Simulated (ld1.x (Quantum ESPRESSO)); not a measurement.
# Pseudopotential generation for Br: TM, PBE

Do these settings give a usable potential? It is generated, then checked for transferability, scattering, ghosts and hardness.

Program: ld1.x (Quantum ESPRESSO) 7.5. Reference atom: PBE, scalar-relativistic, spherical and spin-unpolarised. All values are calculated.

## Step 1: The design

Typed settings, in words:

- element: bromine (Br, Z = 35)
- type: norm-conserving Troullier–Martins (Kleinman–Bylander form)
- frozen core: [Ar] 3d10
- valence charge: 7
- reference configuration: 4s2 4p5
- partial waves: 4p (bound): rc 1.55 bohr; 4d channel at 0.3 Ry: rc 1.40 bohr; 4s (bound): rc 1.55 bohr
- local potential: the s channel
- core correction: a·sin(br)/r model core inside 1.45 bohr

The nodes and maxima of the atom's own shells, from an earlier all-electron run, set the scale for the radii.

All-electron outer shells of the reference configuration (PBE, scalar-relativistic, ld1.x):

```csv
shell,level (eV),outermost node (bohr),outermost maximum (bohr)
3p,-173.49,0.21,0.48
3d,-66.72,–,0.43
4s,-20.13,0.67,1.41
4p,-7.86,0.70,1.66
```

## Step 2: The generation run

The input, Br.in:

```
 &input
   title='Br', zed=35., rel=1, dft='PBE', iswitch=3,
   config='[Ar] 3d10 4s2 4p5 4d-2',
   nld=3, rlderiv=1.70, eminld=-3.0, emaxld=5.0, deld=0.02
 /
 &inputp
   pseudotype=2, tm=.true., lloc=0,
   nlcc=.true., rcore=1.45,
   file_pseudopw='Br.UPF', file_wfcaegen='ae.wfc', file_wfcncgen='nc.wfc', file_beta='beta', file_chi='chi'
 /
3
4P  2  1   5.00   0.00  1.55  1.55  0.0
4D  3  2  -2.00   0.30  1.40  1.40  0.0
4S  1  0   2.00   0.00  1.55  1.55  0.0
 &test
   configts(1)='4s2 4p5'
 /
```

Started as:

```sh
$ ld1.x < Br.in > Br.out
```

The output, Br.out (without the banner and most projector matrices):

```text
     Program LD1 v.7.5
     --------------------------- All-electron run ----------------------------

     Br
     scalar relativistic calculation

     atomic number is 35.00
     dft =PBE   lsd =0 sic =0 latt =0  beta=0.20 tr2=1.0E-14
     Exchange-correlation= PBE
                           (   1   4   3   4   0   0   0)
     mesh =1213 r(mesh) =  98.95369 a.u. xmin = -7.00 dx = 0.01250
     1 Ry =  13.60569312 eV, c = 137.03599908

     n l     nl                  e(Ry)          e(Ha)          e(eV)
     1 0     1S 1( 2.00)      -978.8645      -489.4322    -13318.1300
     2 0     2S 1( 2.00)      -127.3806       -63.6903     -1733.1013
     2 1     2P 1( 6.00)      -112.3470       -56.1735     -1528.5587
     3 0     3S 1( 2.00)       -17.4982        -8.7491      -238.0753
     3 1     3P 1( 6.00)       -12.7514        -6.3757      -173.4923
     3 2     3D 1(10.00)        -4.9037        -2.4519       -66.7184
     4 0     4S 1( 2.00)        -1.4798        -0.7399       -20.1342
     4 1     4P 1( 5.00)        -0.5777        -0.2888        -7.8596

     final scf error:  9.2E-15 reached in  38 iterations

     Etot =   -5212.829535 Ry,   -2606.414768 Ha,  -70924.158959 eV

     Ekin =    5325.613312 Ry,    2662.806656 Ha,   72458.660419 eV
     Encl =  -12569.667307 Ry,   -6284.833654 Ha, -171019.036043 eV
     Eh   =    2215.406330 Ry,    1107.703165 Ha,   30142.138670 eV
     Exc  =    -184.181870 Ry,     -92.090935 Ha,   -2505.922004 eV

     normalization and overlap integrals

     s(1S/1S) =  1.000000  <r> =   0.0427  <r2> =    0.0025  r(max) =   0.0279
     s(2S/2S) =  1.000000  <r> =   0.1895  <r2> =    0.0424  r(max) =   0.1584
     s(2P/2P) =  1.000000  <r> =   0.1654  <r2> =    0.0335  r(max) =   0.1280
     s(3S/3S) =  1.000000  <r> =   0.5514  <r2> =    0.3498  r(max) =   0.4817
     s(3P/3P) =  1.000000  <r> =   0.5641  <r2> =    0.3728  r(max) =   0.4817
     s(3D/3D) =  1.000000  <r> =   0.5904  <r2> =    0.4326  r(max) =   0.4305
     s(4S/4S) =  1.000000  <r> =   1.6749  <r2> =    3.2214  r(max) =   1.4115
     s(4P/4P) =  1.000000  <r> =   2.1055  <r2> =    5.2358  r(max) =   1.6606

     ------------------------ End of All-electron run ------------------------

     --------------------- Generating NC pseudopotential ---------------------

      Generating local pot.: lloc=0, matching radius rcloc =   1.5500

      Computing core charge for nlcc:

       r > 1.47 : true rho core
       r < 1.47 : rho core = a sin(br)/r    a=   1.25  b=   1.90

      Integrated core pseudo-charge :   1.17

      Wfc   4P  rcut= 1.560  Using Troullier-Martins method

      Wfc   4D  rcut= 1.411  Using Troullier-Martins method

     ------------------- End of pseudopotential generation -------------------

     [... the all-electron block is printed once more ...]


     Computing logarithmic derivative in   1.69202
     Computing logarithmic derivative in   1.69202
     Computing the partial wave expansion
       no projector for channel:   0
     R is outside the sphere for l=    1 j= 0.00
     R is outside the sphere for l=    2 j= 0.00

     ---------------------- Testing the pseudopotential ----------------------

     Br
     scalar relativistic calculation

     atomic number is 35.00   valence charge is  7.00
     dft =PBE   lsd =0 sic =0 latt =0  beta=0.20 tr2=1.0E-14
     mesh =1213 r(mesh) =  98.95369 xmin = -7.00 dx = 0.01250

     n l     nl             e AE (Ry)        e PS (Ry)    De AE-PS (Ry)
     1 0     4S   1( 2.00)       -1.47984       -1.47985        0.00001
     2 1     4P   1( 5.00)       -0.57767       -0.57767        0.00000

     eps = 7.6E-16  iter =  4

     Etot =   -5212.829535 Ry,   -2606.414768 Ha,  -70924.158959 eV
     Etotps =   -27.852498 Ry,     -13.926249 Ha,    -378.952536 eV

     Ekin =       8.491176 Ry,       4.245588 Ha,     115.528341 eV
     Encl =     -52.273857 Ry,     -26.136929 Ha,    -711.222061 eV
     Ehrt =      22.375245 Ry,      11.187622 Ha,     304.430712 eV
     Ecxc =      -6.455779 Ry,      -3.227890 Ha,     -87.835350 eV
     (Ecc =      -0.891424 Ry,      -0.445712 Ha,     -12.128435 eV)
     Epseu=       0.010718 Ry,       0.005359 Ha,       0.145823 eV

     ---------------------- End of pseudopotential test ----------------------
```

Wall time 1.4 s (1 thread of Neoverse-V1, shared host). This counts the later configuration tests of the new file too.

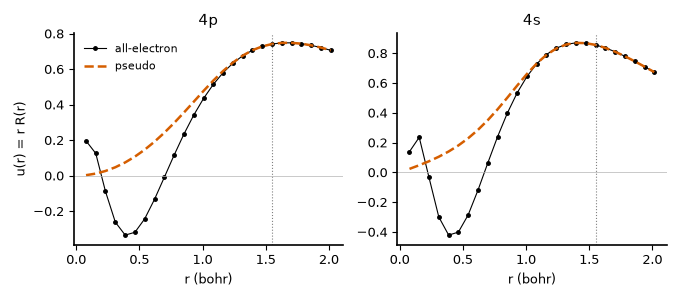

All-electron and pseudo partial waves (4p, 4s), with the matching radii dotted. The curves join 26 sampled radii, too few to resolve the innermost nodes.

## Step 3: Configuration tests

The input, Br.test.in:

```
 &input
   title='Br', zed=35., rel=1, dft='PBE', iswitch=2,
   config='[Ar] 3d10 4s2 4p5 4d-2'
 /
 &test
   file_pseudo='Br.UPF', nconf=8,
   configts(1)='4s2 4p5',
   configts(2)='4s2 4p4',
   configts(3)='4s2 4p3',
   configts(4)='4s2 4p2',
   configts(5)='4s2 4p4.5',
   configts(6)='4s1 4p6',
   configts(7)='4s1 4p5',
   configts(8)='4s2 4p1'
 /
```

Started as:

```sh
$ ld1.x < Br.test.in > Br.test.out
```

Br.test.out, the pseudopotential blocks:

```text
     ---------------------- Testing the pseudopotential ----------------------

     Br
     scalar relativistic calculation

     atomic number is 35.00   valence charge is  7.00
     dft =PBE   lsd =0 sic =0 latt =0  beta=0.20 tr2=1.0E-14
     mesh =1213 r(mesh) =  98.95369 xmin = -7.00 dx = 0.01250

     n l     nl             e AE (Ry)        e PS (Ry)    De AE-PS (Ry)
     1 0     4S   1( 2.00)       -1.47984       -1.47985        0.00001
     2 1     4P   1( 5.00)       -0.57767       -0.57767        0.00000

     eps = 2.2E-16  iter =  4

     Etot =   -5212.829535 Ry,   -2606.414768 Ha,  -70924.158959 eV
     Etotps =   -27.852498 Ry,     -13.926249 Ha,    -378.952539 eV

     Ekin =       8.491176 Ry,       4.245588 Ha,     115.528338 eV
     Encl =     -52.273857 Ry,     -26.136929 Ha,    -711.222062 eV
     Ehrt =      22.375245 Ry,      11.187622 Ha,     304.430712 eV
     Ecxc =      -6.455779 Ry,      -3.227890 Ha,     -87.835351 eV
     (Ecc =      -0.891424 Ry,      -0.445712 Ha,     -12.128435 eV)
     Epseu=       0.010718 Ry,       0.005359 Ha,       0.145823 eV

     ---------------------- End of pseudopotential test ----------------------

     ---------------------- Testing the pseudopotential ----------------------

     Br
     scalar relativistic calculation

     atomic number is 35.00   valence charge is  7.00
     dft =PBE   lsd =0 sic =0 latt =0  beta=0.20 tr2=1.0E-14
     mesh =1213 r(mesh) =  98.95369 xmin = -7.00 dx = 0.01250

     n l     nl             e AE (Ry)        e PS (Ry)    De AE-PS (Ry)
     1 0     4S   1( 2.00)       -2.23398       -2.23512        0.00113
     2 1     4P   1( 4.00)       -1.28406       -1.28477        0.00072

     eps = 3.6E-16  iter =  6

     Etot =   -5211.906836 Ry,   -2605.953418 Ha,  -70911.604995 eV
     Etotps =   -26.929341 Ry,     -13.464671 Ha,    -366.392356 eV
     dEtot_ae =       0.922699 Ry
     dEtot_ps =       0.923156 Ry,   Delta E=      -0.000457 Ry

     Ekin =       7.945678 Ry,       3.972839 Ha,     108.106454 eV
     Encl =     -46.575936 Ry,     -23.287968 Ha,    -633.697893 eV
     Ehrt =      17.499997 Ry,       8.749998 Ha,     238.099583 eV
     Ecxc =      -5.807911 Ry,      -2.903955 Ha,     -79.020649 eV
     (Ecc =      -0.891424 Ry,      -0.445712 Ha,     -12.128435 eV)
     Epseu=       0.008831 Ry,       0.004415 Ha,       0.120150 eV

     ---------------------- End of pseudopotential test ----------------------

     ---------------------- Testing the pseudopotential ----------------------

     Br
     scalar relativistic calculation

     atomic number is 35.00   valence charge is  7.00
     dft =PBE   lsd =0 sic =0 latt =0  beta=0.20 tr2=1.0E-14
     mesh =1213 r(mesh) =  98.95369 xmin = -7.00 dx = 0.01250

     n l     nl             e AE (Ry)        e PS (Ry)    De AE-PS (Ry)
     1 0     4S   1( 2.00)       -3.07502       -3.07846        0.00344
     2 1     4P   1( 3.00)       -2.07453       -2.07676        0.00224

     eps = 6.5E-16  iter =  6

     Etot =   -5210.233974 Ry,   -2605.116987 Ha,  -70888.844544 eV
     Etotps =   -25.254793 Ry,     -12.627396 Ha,    -343.608959 eV
     dEtot_ae =       2.595562 Ry
     dEtot_ps =       2.597705 Ry,   Delta E=      -0.002144 Ry

     Ekin =       7.076414 Ry,       3.538207 Ha,      96.279522 eV
     Encl =     -40.105718 Ry,     -20.052859 Ha,    -545.666094 eV
     Ehrt =      12.837281 Ry,       6.418641 Ha,     174.660112 eV
     Ecxc =      -5.069234 Ry,      -2.534617 Ha,     -68.970440 eV
     (Ecc =      -0.891424 Ry,      -0.445712 Ha,     -12.128435 eV)
     Epseu=       0.006464 Ry,       0.003232 Ha,       0.087941 eV

     ---------------------- End of pseudopotential test ----------------------

     ---------------------- Testing the pseudopotential ----------------------

     Br
     scalar relativistic calculation

     atomic number is 35.00   valence charge is  7.00
     dft =PBE   lsd =0 sic =0 latt =0  beta=0.20 tr2=1.0E-14
     mesh =1213 r(mesh) =  98.95369 xmin = -7.00 dx = 0.01250

     n l     nl             e AE (Ry)        e PS (Ry)    De AE-PS (Ry)
     1 0     4S   1( 2.00)       -3.98388       -3.99090        0.00702  !
     2 1     4P   1( 2.00)       -2.93163       -2.93613        0.00450

     eps = 7.7E-15  iter =  8

     Etot =   -5207.736308 Ry,   -2603.868154 Ha,  -70854.862071 eV
     Etotps =   -22.753385 Ry,     -11.376692 Ha,    -309.575571 eV
     dEtot_ae =       5.093227 Ry
     dEtot_ps =       5.099113 Ry,   Delta E=      -0.005886 Ry

     Ekin =       5.886234 Ry,       2.943117 Ha,      80.086297 eV
     Encl =     -33.022088 Ry,     -16.511044 Ha,    -449.288398 eV
     Ehrt =       8.651476 Ry,       4.325738 Ha,     117.709323 eV
     Ecxc =      -4.272974 Ry,      -2.136487 Ha,     -58.136773 eV
     (Ecc =      -0.891424 Ry,      -0.445712 Ha,     -12.128435 eV)
     Epseu=       0.003967 Ry,       0.001984 Ha,       0.053980 eV

     ---------------------- End of pseudopotential test ----------------------

     ---------------------- Testing the pseudopotential ----------------------

     Br
     scalar relativistic calculation

     atomic number is 35.00   valence charge is  7.00
     dft =PBE   lsd =0 sic =0 latt =0  beta=0.20 tr2=1.0E-14
     mesh =1213 r(mesh) =  98.95369 xmin = -7.00 dx = 0.01250

     n l     nl             e AE (Ry)        e PS (Ry)    De AE-PS (Ry)
     1 0     4S   1( 2.00)       -1.84438       -1.84483        0.00044
     2 1     4P   1( 4.50)       -0.91887       -0.91913        0.00026

     eps = 9.5E-17  iter =  6

     Etot =   -5212.456550 Ry,   -2606.228275 Ha,  -70919.084238 eV
     Etotps =   -27.479387 Ry,     -13.739693 Ha,    -373.876101 eV
     dEtot_ae =       0.372985 Ry
     dEtot_ps =       0.373111 Ry,   Delta E=      -0.000126 Ry

     Ekin =       8.259131 Ry,       4.129565 Ha,     112.371201 eV
     Encl =     -49.534984 Ry,     -24.767492 Ha,    -673.957793 eV
     Ehrt =      19.932389 Ry,       9.966195 Ha,     271.193968 eV
     Ecxc =      -6.145778 Ry,      -3.072889 Ha,     -83.617563 eV
     (Ecc =      -0.891424 Ry,      -0.445712 Ha,     -12.128435 eV)
     Epseu=       0.009855 Ry,       0.004928 Ha,       0.134085 eV

     ---------------------- End of pseudopotential test ----------------------

     ---------------------- Testing the pseudopotential ----------------------

     Br
     scalar relativistic calculation

     atomic number is 35.00   valence charge is  7.00
     dft =PBE   lsd =0 sic =0 latt =0  beta=0.20 tr2=1.0E-14
     mesh =1213 r(mesh) =  98.95369 xmin = -7.00 dx = 0.01250

     n l     nl             e AE (Ry)        e PS (Ry)    De AE-PS (Ry)
     1 0     4S   1( 1.00)       -1.53798       -1.53912        0.00115
     2 1     4P   1( 6.00)       -0.62168       -0.62199        0.00032

     eps = 7.5E-15  iter = 12

     Etot =   -5211.920279 Ry,   -2605.960139 Ha,  -70911.787892 eV
     Etotps =   -26.942763 Ry,     -13.471381 Ha,    -366.574963 eV
     dEtot_ae =       0.909257 Ry
     dEtot_ps =       0.909735 Ry,   Delta E=      -0.000478 Ry

     Ekin =       9.139476 Ry,       4.569738 Ha,     124.348902 eV
     Encl =     -51.764788 Ry,     -25.882394 Ha,    -704.295818 eV
     Ehrt =      22.034523 Ry,      11.017261 Ha,     299.794956 eV
     Ecxc =      -6.364544 Ry,      -3.182272 Ha,     -86.594039 eV
     (Ecc =      -0.891424 Ry,      -0.445712 Ha,     -12.128435 eV)
     Epseu=       0.012571 Ry,       0.006285 Ha,       0.171036 eV

     ---------------------- End of pseudopotential test ----------------------

     ---------------------- Testing the pseudopotential ----------------------

     Br
     scalar relativistic calculation

     atomic number is 35.00   valence charge is  7.00
     dft =PBE   lsd =0 sic =0 latt =0  beta=0.20 tr2=1.0E-14
     mesh =1213 r(mesh) =  98.95369 xmin = -7.00 dx = 0.01250

     n l     nl             e AE (Ry)        e PS (Ry)    De AE-PS (Ry)
     1 0     4S   1( 1.00)       -2.29409       -2.29684        0.00275
     2 1     4P   1( 5.00)       -1.33246       -1.33383        0.00137

     eps = 8.6E-15  iter = 10

     Etot =   -5210.951055 Ry,   -2605.475528 Ha,  -70898.600937 eV
     Etotps =   -25.972615 Ry,     -12.986307 Ha,    -353.375429 eV
     dEtot_ae =       1.878480 Ry
     dEtot_ps =       1.879883 Ry,   Delta E=      -0.001403 Ry

     Ekin =       8.622572 Ry,       4.311286 Ha,     117.316066 eV
     Encl =     -46.072961 Ry,     -23.036481 Ha,    -626.854570 eV
     Ehrt =      17.178040 Ry,       8.589020 Ha,     233.719143 eV
     Ecxc =      -5.710941 Ry,      -2.855470 Ha,     -77.701305 eV
     (Ecc =      -0.891424 Ry,      -0.445712 Ha,     -12.128435 eV)
     Epseu=       0.010675 Ry,       0.005337 Ha,       0.145237 eV

     ---------------------- End of pseudopotential test ----------------------

     ---------------------- Testing the pseudopotential ----------------------

     Br
     scalar relativistic calculation

     atomic number is 35.00   valence charge is  7.00
     dft =PBE   lsd =0 sic =0 latt =0  beta=0.20 tr2=1.0E-14
     mesh =1213 r(mesh) =  98.95369 xmin = -7.00 dx = 0.01250

     n l     nl             e AE (Ry)        e PS (Ry)    De AE-PS (Ry)
     1 0     4S   1( 2.00)       -4.94764       -4.95910        0.01146  !
     2 1     4P   1( 1.00)       -3.84312       -3.84995        0.00683  !

     eps = 2.3E-16  iter =  8

     Etot =   -5204.353576 Ry,   -2602.176788 Ha,  -70808.837653 eV
     Etotps =   -19.364369 Ry,      -9.682185 Ha,    -263.465664 eV
     dEtot_ae =       8.475960 Ry
     dEtot_ps =       8.488129 Ry,   Delta E=      -0.012169 Ry

     Ekin =       4.377195 Ry,       2.188597 Ha,      59.554765 eV
     Encl =     -25.431629 Ry,     -12.715815 Ha,    -346.014946 eV
     Ehrt =       5.134915 Ry,       2.567457 Ha,      69.864072 eV
     Ecxc =      -3.446552 Ry,      -1.723276 Ha,     -46.892724 eV
     (Ecc =      -0.891424 Ry,      -0.445712 Ha,     -12.128435 eV)
     Epseu=       0.001703 Ry,       0.000851 Ha,       0.023169 eV

     ---------------------- End of pseudopotential test ----------------------
```

Excitation and ionisation energies from 4s2 4p5, with the error of the potential.

```csv
valence configuration,charge,ΔE all-electron (eV),error AE − PS (meV)
4s2 4p4,+1,12.554,-6.2
4s2 4p3,+2,35.314,-29
4s2 4p2,+3,69.297,-80
4s2 4p4.5,+0.5,5.075,-1.7
4s1 4p6,0,12.371,-6.5
4s1 4p5,+1,25.558,-19
4s2 4p1,+4,115.321,-166
```

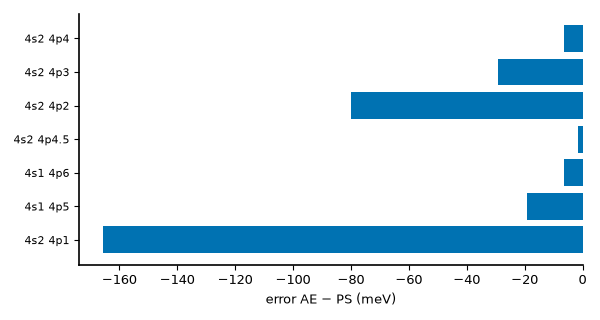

Error of the potential in each test configuration.

## Step 4: Scattering by logarithmic derivatives

Taken from the files of the generation run. The phase is arctan(r·u′/u) with u = r·R, unwrapped, with energies in Ry. A pole is an energy at which the radial function vanishes at the test radius. The pseudo phase is shifted by a multiple of π to meet the all-electron one at the reference energy. Levels narrower than the energy grid can be missing from the poles. The last column is the largest difference on the grid between −1 and +1 Ry.

```tsv
channel	radius (bohr)	reference (Ry)	poles AE	poles PS	window around the reference with phases within 0.05 rad (Ry)	largest difference near zero (rad)
s	1.69	-1.48	2.52	2.31	the whole range	0.006
p	1.69	-0.58	4.50	none	the whole range	0.007
d	1.69	0.30	none	none	the whole range	0.000
```

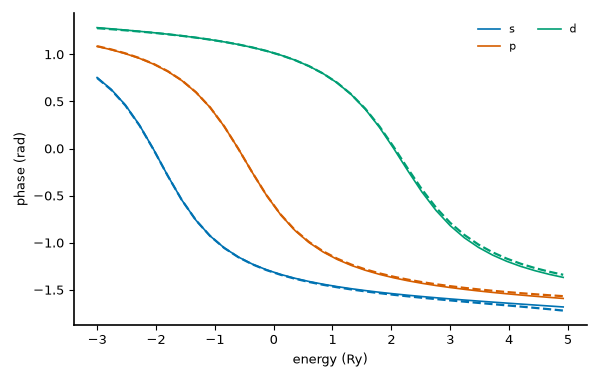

All-electron (solid) and pseudo (dashed) phases against energy.

## Step 5: Cutoff and ghost test in a Bessel basis

This step uses the generator's waves and projectors in a separate script. Basis: spherical Bessel functions vanishing at 20 bohr, q² up to the cutoff; potential fixed at the reference.

All-electron valence levels (Ry): 4p -0.5777, 4s -1.4798. The lowest levels of each channel (Ry) by cutoff; the last column sums, over occupied levels, occupation times the distance from the level at 400 Ry. A positive value at high cutoff is not a bound level.

```csv
cutoff (Ry),p #1,d #1,s #1,f #1,Σ f·Δε (mRy)
8,-0.5174,0.0704,-1.2906,0.1178,680.1
12,-0.5352,0.0703,-1.4040,0.1178,364.2
21,-0.5712,0.0703,-1.4683,0.1178,55.8
30,-0.5771,0.0703,-1.4694,0.1178,23.7
40,-0.5773,0.0701,-1.4752,0.1178,11.3
45,-0.5774,0.0700,-1.4771,0.1178,7.1
50,-0.5775,0.0692,-1.4788,0.1178,3.1
70,-0.5777,-4.0558,-1.4795,0.1178,0.9
90,-0.5777,-5.9617,-1.4797,0.1178,0.3
400,-0.5777,-6.7099,-1.4799,0.1178,0.0
```

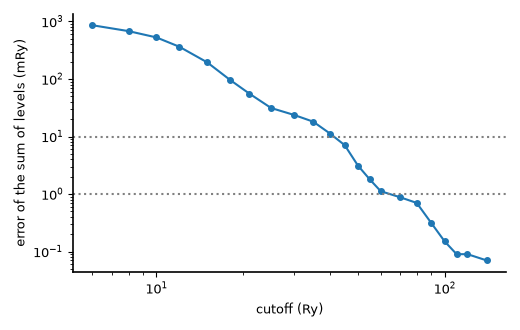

Occupation-weighted error of the valence levels against the cutoff; the dotted lines mark 10 and 1 mRy.

The sum stays within 10 mRy from 45 Ry and within 1 mRy from 70 Ry. The sum leaves out empty levels, which can need more. Ghost test: ghost state, bound below the all-electron valence or empty levels of the same l: d at -91.3 eV.

## Step 6: Outcome

```
                                                quantity                  value
               cutoffs for 10 and 1 mRy, occupied levels        45 Ry and 70 Ry
                                            bound ghosts         d at -91.29 eV
                            largest test error (AE − PS)  -166 meV, for 4s2 4p1
largest phase difference near zero energy, channels read              0.007 rad
```

What this shows: A bound ghost (d) makes it unfit for use: electrons can fall into a state that the atom doesn't have. The worst unpolarised test, 4s2 4p1, is off by 166 meV on 115.3 eV; by total energies transferability rates as fair for so large an energy. That test lies far up in energy; among those under 40 eV, nearer to bonding, the largest error is 29 meV. By its cutoff, 45 Ry for the looser tolerance, it is of middling hardness. The slowest occupied level is 4s: taken alone it needs 55 Ry to come within 1 mRy, against 30 Ry for 4p. Near zero energy the phases of the channels with partial waves agree within 0.007 rad.
